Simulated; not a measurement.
## Geometry relaxation, with input and output: C$_{2}$H$_{7}$FSi$_{2}$

C$_{2}$H$_{7}$FSi$_{2}$, SMILES FC1[SiH2]C[SiH2]1, computed with RKS PBE0/STO-3G.

It belongs to a series of runs on one base structure; here: start relaxed. Figures and captions count atoms from 1; the log counts them from 0 in places.

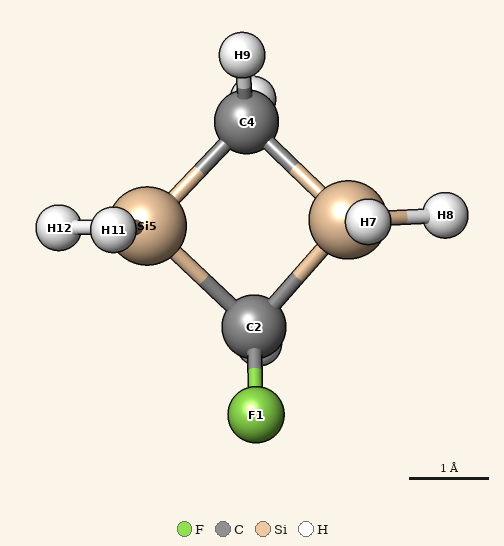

The input geometry (ball-and-stick view, seen at a tilt; atoms are numbered from 1 in the order of the input). Bond lengths as drawn: C–F 1.38 Å, C–H 1.02 to 1.16 Å, C–Si 1.85 to 1.93 Å and H–Si 1.44 to 1.54 Å.

**Input**
```yaml
crystal:
  periodic: [false, false, false]
  atoms:
    - { symbol: F, position_ang: [1.061, 0.9604, 2.0204] }
    - { symbol: C, position_ang: [0.0076, 0.5513, 1.2244] }
    - { symbol: Si, position_ang: [0.2647, -1.1803, 0.464] }
    - { symbol: C, position_ang: [-0.4755, -0.5499, -1.1134] }
    - { symbol: Si, position_ang: [0.0771, 1.1528, -0.6043] }
    - { symbol: H, position_ang: [-0.9803, 0.6792, 1.6714] }
    - { symbol: H, position_ang: [1.7529, -1.5266, 0.2588] }
    - { symbol: H, position_ang: [-0.4263, -2.2486, 1.1419] }
    - { symbol: H, position_ang: [-0.13, -0.928, -2.0001] }
    - { symbol: H, position_ang: [-1.6347, -0.6559, -1.0718] }
    - { symbol: H, position_ang: [1.4341, 1.4406, -1.0736] }
    - { symbol: H, position_ang: [-0.8736, 2.2498, -0.8835] }
basis:
  gaussian: { orbitals: STO-3G }
hamiltonian:
  xc: pbe0
relax:
  f_tol: 0.02
  max_steps: 40
scf:
  lower_state_search: "off"
```

Run on 1 thread of Intel Xeon (Sapphire Rapids), 10 GiB of memory available, shared host.

Run as:
```bash
dft run input.yaml --threads 1 --pin off --max-ram 2048MiB --backend cpu --events-out ev --progress --plain --runs-dir out
```

**Log**
```
The last accepted step is kept in [file] (removed where the run ends without a failure and the disk answers)
Engine: dft, x86_64-unknown-linux-gnu
Functional definition: PBE0
  parameter a = 0.25
  parameter kappa = 0.804
  parameter beta = 0.06672455060314922
  exchange = (1 - a)*pbe_x(kappa = kappa, mu = beta*pi^2/3) + a*exact_x
  correlation = pbe_c(beta = beta)
these checks for a lower state are left out or cut short: stability, starts, cluster_reference, orbital_swaps, neighbouring_geometries, increment
560 factors; integrals over basis functions are off by at most 1.1e-5 eV
mean field evaluation 1: about -20399.7489 eV, gradient 2.1e1 eV
mean field evaluation 2: about -20400.3498 eV, gradient 1.7e1 eV
mean field evaluation 4: about -20401.2713 eV, gradient 5.7e-1 eV
mean field evaluation 8: about -20401.2300 eV, gradient 2.8e-2 eV
mean field -20401.23005050 eV, -749.7313759055 hartree, gradient 8.6e-6 eV, S^2 0.000000; 0 other end points of the search recorded, 0 dependent functions left out
the calculation of the forces begins
reference -20401.23006726 eV, -749.7313765213 hartree; 28, 28 occupied and 12, 12 virtual orbitals, 560 factors
relax step   1: F+E_penalty+E_count = -20401.23005050 eV  Δ(F+E_penalty+E_count) = +0.000e0 eV  max|allowed force component| = 3.517e0 eV/Å  Δτ_max = 0.0000 Å  (12 SCF iters, accepted)
these checks for a lower state are left out or cut short: stability, starts, cluster_reference, orbital_swaps, neighbouring_geometries, increment
560 factors; integrals over basis functions are off by at most 2.3e-5 eV
mean field evaluation 16: about -20401.7933 eV, gradient 1.3e-1 eV
mean field -20401.74929347 eV, -749.7504577328 hartree, gradient 3.0e-6 eV, S^2 0.000000; 0 other end points of the search recorded, 0 dependent functions left out
the calculation of the forces begins
reference -20401.74931035 eV, -749.7504583530 hartree; 28, 28 occupied and 12, 12 virtual orbitals, 560 factors
relax step   2: F+E_penalty+E_count = -20401.74929347 eV  Δ(F+E_penalty+E_count) = -5.192e-1 eV  max|allowed force component| = 9.639e-1 eV/Å  Δτ_max = 0.1954 Å  (17 SCF iters, accepted)
these checks for a lower state are left out or cut short: stability, starts, cluster_reference, orbital_swaps, neighbouring_geometries, increment
560 factors; integrals over basis functions are off by at most 1.6e-5 eV
mean field -20401.82078058 eV, -749.7530848355 hartree, gradient 1.8e-6 eV, S^2 0.000000; 0 other end points of the search recorded, 0 dependent functions left out
the calculation of the forces begins
reference -20401.82079746 eV, -749.7530854557 hartree; 28, 28 occupied and 12, 12 virtual orbitals, 560 factors
relax step   3: F+E_penalty+E_count = -20401.82078058 eV  Δ(F+E_penalty+E_count) = -7.149e-2 eV  max|allowed force component| = 2.071e-1 eV/Å  Δτ_max = 0.0578 Å  (18 SCF iters, accepted)
these checks for a lower state are left out or cut short: stability, starts, cluster_reference, orbital_swaps, neighbouring_geometries, increment
560 factors; integrals over basis functions are off by at most 1.3e-5 eV
mean field evaluation 32: about -20401.8263 eV, gradient 1.6e-4 eV
mean field -20401.82628032 eV, -749.7532869473 hartree, gradient 2.1e-6 eV, S^2 0.000000; 0 other end points of the search recorded, 0 dependent functions left out
the calculation of the forces begins
reference -20401.82629696 eV, -749.7532875586 hartree; 28, 28 occupied and 12, 12 virtual orbitals, 560 factors
relax step   4: F+E_penalty+E_count = -20401.82628032 eV  Δ(F+E_penalty+E_count) = -5.500e-3 eV  max|allowed force component| = 4.485e-1 eV/Å  Δτ_max = 0.1776 Å  (16 SCF iters, accepted)
these checks for a lower state are left out or cut short: stability, starts, cluster_reference, orbital_swaps, neighbouring_geometries, increment
560 factors; integrals over basis functions are off by at most 1.3e-5 eV
mean field -20401.84078243 eV, -749.7538198899 hartree, gradient 1.8e-6 eV, S^2 0.000000; 0 other end points of the search recorded, 0 dependent functions left out
the calculation of the forces begins
reference -20401.84079909 eV, -749.7538205021 hartree; 28, 28 occupied and 12, 12 virtual orbitals, 560 factors
relax step   5: F+E_penalty+E_count = -20401.84078243 eV  Δ(F+E_penalty+E_count) = -1.450e-2 eV  max|allowed force component| = 1.748e-1 eV/Å  Δτ_max = 0.0580 Å  (18 SCF iters, accepted)
these checks for a lower state are left out or cut short: stability, starts, cluster_reference, orbital_swaps, neighbouring_geometries, increment
560 factors; integrals over basis functions are off by at most 1.2e-5 eV
mean field -20401.84407739 eV, -749.7539409777 hartree, gradient 1.8e-6 eV, S^2 0.000000; 0 other end points of the search recorded, 0 dependent functions left out
the calculation of the forces begins
reference -20401.84409400 eV, -749.7539415880 hartree; 28, 28 occupied and 12, 12 virtual orbitals, 560 factors
relax step   6: F+E_penalty+E_count = -20401.84407739 eV  Δ(F+E_penalty+E_count) = -3.295e-3 eV  max|allowed force component| = 3.088e-2 eV/Å  Δτ_max = 0.0378 Å  (18 SCF iters, accepted)
these checks for a lower state are left out or cut short: stability, starts, cluster_reference, orbital_swaps, neighbouring_geometries, increment
560 factors; integrals over basis functions are off by at most 1.2e-5 eV
mean field -20401.84521060 eV, -749.7539826222 hartree, gradient 1.8e-6 eV, S^2 0.000000; 0 other end points of the search recorded, 0 dependent functions left out
the calculation of the forces begins
reference -20401.84522717 eV, -749.7539832312 hartree; 28, 28 occupied and 12, 12 virtual orbitals, 560 factors
relax step   7: F+E_penalty+E_count = -20401.84521060 eV  Δ(F+E_penalty+E_count) = -1.133e-3 eV  max|allowed force component| = 5.040e-2 eV/Å  Δτ_max = 0.0482 Å  (17 SCF iters, accepted)
these checks for a lower state are left out or cut short: stability, starts, cluster_reference, orbital_swaps, neighbouring_geometries, increment
560 factors; integrals over basis functions are off by at most 1.2e-5 eV
mean field -20401.84552584 eV, -749.7539942069 hartree, gradient 1.8e-6 eV, S^2 0.000000; 0 other end points of the search recorded, 0 dependent functions left out
the calculation of the forces begins
reference -20401.84554240 eV, -749.7539948155 hartree; 28, 28 occupied and 12, 12 virtual orbitals, 560 factors
relax step   8: F+E_penalty+E_count = -20401.84552584 eV  Δ(F+E_penalty+E_count) = -3.152e-4 eV  max|allowed force component| = 2.250e-2 eV/Å  Δτ_max = 0.0148 Å  (18 SCF iters, accepted)
these checks for a lower state are left out or cut short: stability, starts, cluster_reference, orbital_swaps, neighbouring_geometries, increment
560 factors; integrals over basis functions are off by at most 1.2e-5 eV
mean field evaluation 64: about -20401.8838 eV, gradient 5.0e-1 eV
mean field -20401.84563694 eV, -749.7539982899 hartree, gradient 1.8e-6 eV, S^2 0.000000; 0 other end points of the search recorded, 0 dependent functions left out
the calculation of the forces begins
reference -20401.84565349 eV, -749.7539988982 hartree; 28, 28 occupied and 12, 12 virtual orbitals, 560 factors
relax step   9: F+E_penalty+E_count = -20401.84563694 eV  Δ(F+E_penalty+E_count) = -1.111e-4 eV  max|allowed force component| = 1.800e-2 eV/Å  Δτ_max = 0.0128 Å  (19 SCF iters, accepted)
```

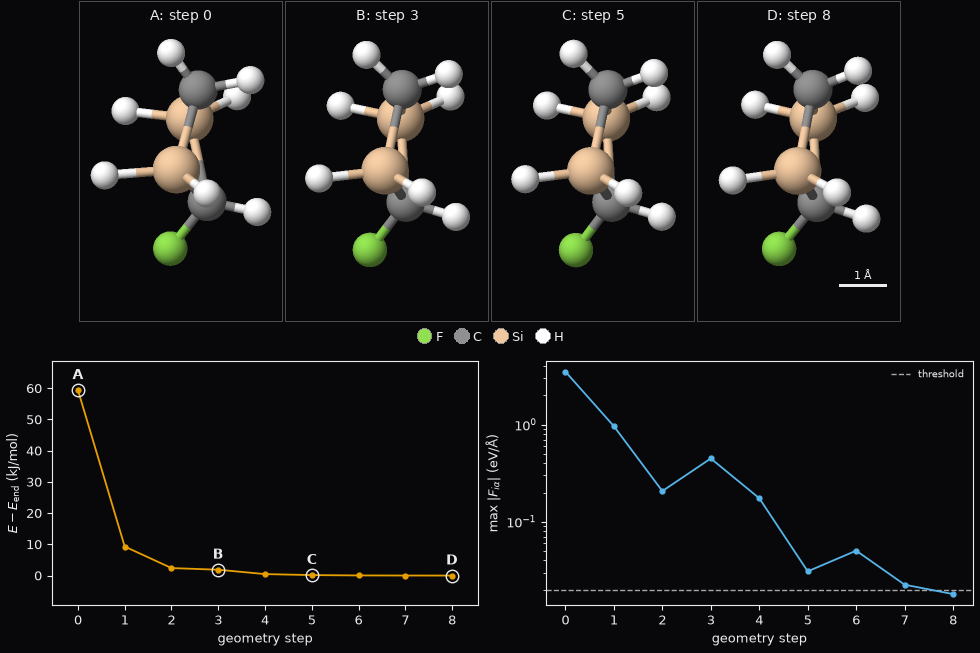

Frames of the relaxation (ball-and-stick view, seen at an oblique angle) above the curves, on which the letters mark them (the first geometry is step 0 here and step 1 in the log).

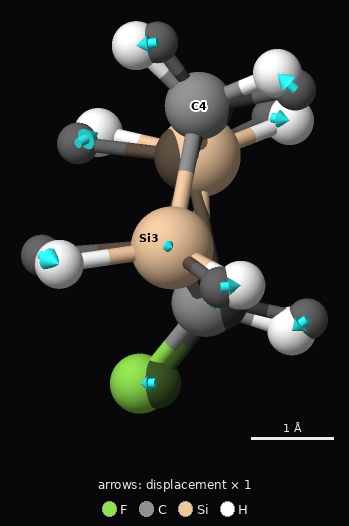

Start (faint) and end (solid) with the displacements as teal arrows, at true length (ball-and-stick view, seen at an oblique angle). The two geometries are laid on each other by the best rigid fit. Over 8 geometry steps the energy falls by 59.4 kJ/mol. Largest force component: 3.5 eV/Å at the start, 0.018 eV/Å at the end. H7 moves most after the best rigid fit: 0.38 Å. By element the largest moves are H 0.38 Å, F 0.21 Å, C 0.18 Å, Si 0.12 Å. Among the contacts that change: Si3–H7 1.542 → 1.446 Å, C4–H10 1.165 → 1.092 Å, C4–H9 1.024 → 1.092 Å, Si5–H12 1.478 → 1.447 Å. Among the angles that change: F1–C2–Si3 113.3° → 119.9°, F1–C2–H6 114.8° → 108.8°, F1–C2–Si5 115.3° → 119.9°. (Atoms are counted from 1 in the order of the input.)

```
Total energy: -20401.84565349 eV, -749.7539988982 hartree
Atom 0 at     1.261219     1.006566     1.983796 Å, force     0.003784     0.000538    -0.000966 eV/Å
Atom 1 at     0.187108     0.554109     1.204857 Å, force    -0.018004    -0.004798    -0.004090 eV/Å
Atom 2 at     0.195747    -1.238818     0.509163 Å, force     0.005847    -0.003120    -0.001168 eV/Å
Atom 3 at    -0.408895    -0.558763    -1.139925 Å, force     0.002936     0.002738     0.006006 eV/Å
Atom 4 at    -0.035371     1.203972    -0.591492 Å, force     0.005867     0.002694    -0.002966 eV/Å
Atom 5 at    -0.758489     0.717980     1.767613 Å, force     0.002929     0.001413     0.000374 eV/Å
Atom 6 at     1.527693    -1.793551     0.420198 Å, force     0.001179    -0.002915     0.000748 eV/Å
Atom 7 at    -0.670901    -2.191822     1.169299 Å, force    -0.000463    -0.000361     0.001630 eV/Å
Atom 8 at     0.138794    -0.903025    -2.019091 Å, force     0.002068    -0.000083    -0.000115 eV/Å
Atom 9 at    -1.472243    -0.737532    -1.313196 Å, force    -0.005179     0.000400     0.000938 eV/Å
Atom 10 at     1.196667     1.706463    -1.156649 Å, force    -0.000084     0.002026    -0.001622 eV/Å
Atom 11 at    -1.084331     2.179221    -0.800372 Å, force    -0.000880     0.001468     0.001229 eV/Å
Dipole moment:    -0.165778    -0.077992    -0.138269 e Å
Checks for a lower state left out: stability, starts, cluster_reference, orbital_swaps, neighbouring_geometries, increment
```

**Trajectory as extended XYZ (Å, eV, eV/Å), 9 frames, from step=1 to step=9**
```
12
Properties=species:S:1:pos:R:3:forces:R:3 step=1 energy=-20401.23005
F     1.0610    0.9604    2.0204    0.3900   0.7550   1.3502
C     0.0076    0.5513    1.2244    1.6470  -0.6116  -1.7669
Si    0.2647   -1.1803    0.4640    1.3631  -1.3860   0.3517
C    -0.4755   -0.5499   -1.1134   -3.5167   0.7807   2.4336
Si    0.0771    1.1528   -0.6043   -1.1987   1.4604  -0.1236
H    -0.9803    0.6792    1.6714   -0.4945   0.1672   0.3956
H     1.7529   -1.5266    0.2588   -2.0151   0.5243   0.4294
H    -0.4263   -2.2486    1.1419    0.0631  -0.3259  -0.0355
H    -0.1300   -0.9280   -2.0001    1.0316  -1.2572  -2.9040
H    -1.6347   -0.6559   -1.0718    2.5205   0.3118  -0.2234
H     1.4341    1.4406   -1.0736   -0.4725  -0.0072   0.2399
H    -0.8736    2.2498   -0.8835    0.6822  -0.4114  -0.1470
12
Properties=species:S:1:pos:R:3:forces:R:3 step=2 energy=-20401.74929
F     1.1588    1.0193    2.0572   -0.2322  -0.1500  -0.1838
C     0.1387    0.5427    1.2196   -0.4763   0.0782  -0.3622
Si    0.2038   -1.2416    0.4954    0.4914   0.2668   0.1028
C    -0.4601   -0.5583   -1.1185   -0.9639   0.1947   0.3392
Si   -0.0225    1.1927   -0.5985    0.8424  -0.0193   0.1161
H    -0.8474    0.6900    1.6994   -0.1091   0.0763   0.3646
H     1.5963   -1.5593    0.3711    0.2607  -0.2808  -0.1211
H    -0.4674   -2.3610    1.1261   -0.1253   0.1706   0.0238
H    -0.0622   -0.9410   -2.0501    0.2536  -0.0823  -0.2433
H    -1.5538   -0.6564   -1.1527    0.1911  -0.1223  -0.1024
H     1.3068    1.5364   -1.0540   -0.0699   0.0505  -0.1245
H    -0.9141    2.2812   -0.9608   -0.0625  -0.1824   0.1909
12
Properties=species:S:1:pos:R:3:forces:R:3 step=3 energy=-20401.82078
F     1.1226    1.0199    2.0640   -0.0308   0.0241   0.0448
C     0.1121    0.5492    1.2166    0.0833  -0.0265  -0.2071
Si    0.2338   -1.2298    0.4916    0.0138   0.0012   0.0768
C    -0.4704   -0.5532   -1.1124   -0.1918   0.0195  -0.0281
Si    0.0112    1.1918   -0.6009    0.0339  -0.0026   0.0724
H    -0.8742    0.6829    1.7113   -0.0247   0.0125   0.0044
H     1.6194   -1.5995    0.3366    0.0539  -0.0664  -0.0191
H    -0.4724   -2.3168    1.1392   -0.0293   0.0776   0.0069
H    -0.0632   -0.9391   -2.0479    0.0764   0.0176   0.0177
H    -1.5584   -0.6657   -1.1466    0.0547  -0.0174  -0.0313
H     1.3254    1.5417   -1.0923   -0.0278   0.0041  -0.0044
H    -0.9087    2.2634   -0.9250   -0.0117  -0.0438   0.0669
12
Properties=species:S:1:pos:R:3:forces:R:3 step=4 energy=-20401.82628
F     1.2102    1.0173    2.0166   -0.0625  -0.0239  -0.0411
C     0.1638    0.5524    1.2054   -0.0049   0.0661   0.1689
Si    0.2079   -1.2310    0.5017    0.0785  -0.2273  -0.0152
C    -0.4373   -0.5583   -1.1333    0.3983   0.2326   0.4485
Si   -0.0222    1.1951   -0.5913    0.0445   0.1593  -0.1895
H    -0.8016    0.7011    1.7397    0.0421   0.0047  -0.0001
H     1.5611   -1.7309    0.3693   -0.0799   0.0107   0.0471
H    -0.6130   -2.2318    1.1565    0.0579   0.0676   0.0010
H     0.1069   -0.9026   -2.0123   -0.2972  -0.0989  -0.1569
H    -1.5089   -0.7037   -1.2299   -0.1660  -0.1743  -0.3521
H     1.2426    1.6321   -1.1456   -0.0766   0.0182   0.0426
H    -1.0324    2.2053   -0.8425    0.0658  -0.0348   0.0469
12
Properties=species:S:1:pos:R:3:forces:R:3 step=5 energy=-20401.84078
F     1.1859    1.0209    2.0296   -0.0166  -0.0142  -0.0238
C     0.1551    0.5506    1.2036    0.0294   0.0231   0.0385
Si    0.2189   -1.2358    0.4981   -0.0130  -0.0156   0.0456
C    -0.4424   -0.5580   -1.1304    0.1748   0.0564   0.0870
Si   -0.0114    1.1968   -0.5980   -0.0013   0.0433   0.0157
H    -0.8172    0.6959    1.7254    0.0156  -0.0175  -0.0149
H     1.5763   -1.7176    0.3718   -0.0177  -0.0092  -0.0038
H    -0.5815   -2.2385    1.1703    0.0070   0.0122  -0.0266
H     0.0554   -0.9180   -2.0339   -0.1060  -0.0017   0.0202
H    -1.5184   -0.7043   -1.2297   -0.0538  -0.0545  -0.1098
H     1.2603    1.6297   -1.1329   -0.0224  -0.0028  -0.0160
H    -1.0039    2.2231   -0.8395    0.0041  -0.0196  -0.0121
12
Properties=species:S:1:pos:R:3:forces:R:3 step=6 energy=-20401.84408
F     1.2083    1.0177    2.0209   -0.0039  -0.0037  -0.0114
C     0.1680    0.5524    1.2051    0.0115   0.0001   0.0052
Si    0.2130   -1.2370    0.5041   -0.0031   0.0053  -0.0109
C    -0.4286   -0.5564   -1.1306   -0.0043   0.0067   0.0169
Si   -0.0172    1.2017   -0.5950   -0.0018  -0.0113  -0.0001
H    -0.7988    0.6996    1.7353   -0.0007   0.0083   0.0101
H     1.5604   -1.7468    0.3865    0.0014  -0.0083   0.0070
H    -0.6122   -2.2231    1.1692    0.0028   0.0054  -0.0029
H     0.0793   -0.9135   -2.0288   -0.0204   0.0058   0.0145
H    -1.5022   -0.7146   -1.2572    0.0165  -0.0136  -0.0309
H     1.2383    1.6563   -1.1483   -0.0013   0.0101   0.0023
H    -1.0314    2.2084   -0.8269    0.0033  -0.0048   0.0002
12
Properties=species:S:1:pos:R:3:forces:R:3 step=7 energy=-20401.84521
F     1.2407    1.0128    2.0012    0.0031  -0.0046  -0.0117
C     0.1834    0.5535    1.2041   -0.0327  -0.0071  -0.0087
Si    0.2036   -1.2388    0.5071    0.0128  -0.0184   0.0176
C    -0.4158   -0.5578   -1.1364   -0.0378  -0.0137  -0.0157
Si   -0.0277    1.2036   -0.5933    0.0055   0.0288  -0.0014
H    -0.7735    0.7095    1.7502    0.0156   0.0031   0.0123
H     1.5398   -1.7845    0.4083   -0.0265   0.0129  -0.0004
H    -0.6516   -2.1993    1.1732    0.0120   0.0110  -0.0151
H     0.1177   -0.9066   -2.0228    0.0018   0.0037   0.0087
H    -1.4837   -0.7311   -1.2955    0.0504   0.0127   0.0118
H     1.2109    1.6936   -1.1572   -0.0197  -0.0112   0.0046
H    -1.0668    2.1901   -0.8047    0.0154  -0.0171  -0.0020
12
Properties=species:S:1:pos:R:3:forces:R:3 step=8 energy=-20401.84553
F     1.2517    1.0096    1.9919    0.0098   0.0006   0.0008
C     0.1856    0.5538    1.2045   -0.0225  -0.0018   0.0060
Si    0.1994   -1.2391    0.5091    0.0079  -0.0104  -0.0097
C    -0.4113   -0.5577   -1.1373   -0.0103  -0.0105  -0.0176
Si   -0.0319    1.2047   -0.5918    0.0034   0.0009  -0.0148
H    -0.7652    0.7135    1.7600    0.0096   0.0044   0.0020
H     1.5326   -1.7915    0.4144   -0.0126   0.0084   0.0046
H    -0.6629   -2.1955    1.1710    0.0059   0.0080  -0.0034
H     0.1303   -0.9040   -2.0198    0.0026   0.0047   0.0094
H    -1.4762   -0.7343   -1.3056    0.0073   0.0039   0.0089
H     1.2019    1.7009   -1.1600   -0.0078  -0.0015   0.0109
H    -1.0769    2.1844   -0.8022    0.0066  -0.0069   0.0029
12
Properties=species:S:1:pos:R:3:forces:R:3 step=9 energy=-20401.84564
F     1.2612    1.0066    1.9838    0.0038   0.0005  -0.0010
C     0.1871    0.5541    1.2049   -0.0180  -0.0048  -0.0041
Si    0.1957   -1.2388    0.5092    0.0058  -0.0031  -0.0012
C    -0.4089   -0.5588   -1.1399    0.0029   0.0027   0.0060
Si   -0.0354    1.2040   -0.5915    0.0059   0.0027  -0.0030
H    -0.7585    0.7180    1.7676    0.0029   0.0014   0.0004
H     1.5277   -1.7936    0.4202    0.0012  -0.0029   0.0007
H    -0.6709   -2.1918    1.1693   -0.0005  -0.0004   0.0016
H     0.1388   -0.9030   -2.0191    0.0021  -0.0001  -0.0001
H    -1.4722   -0.7375   -1.3132   -0.0052   0.0004   0.0009
H     1.1967    1.7065   -1.1566   -0.0001   0.0020  -0.0016
H    -1.0843    2.1792   -0.8004   -0.0009   0.0015   0.0012
```

**Summary**

| quantity | value |
| --- | --- |
| outcome | converged |
| total energy | −20401.8457 eV |
| mean-field energy | −20401.8457 eV |
| largest force (length of the vector) at the end | 0.019 eV/Å |
| wall time | 14 s |
| peak memory | 0.13 GiB |
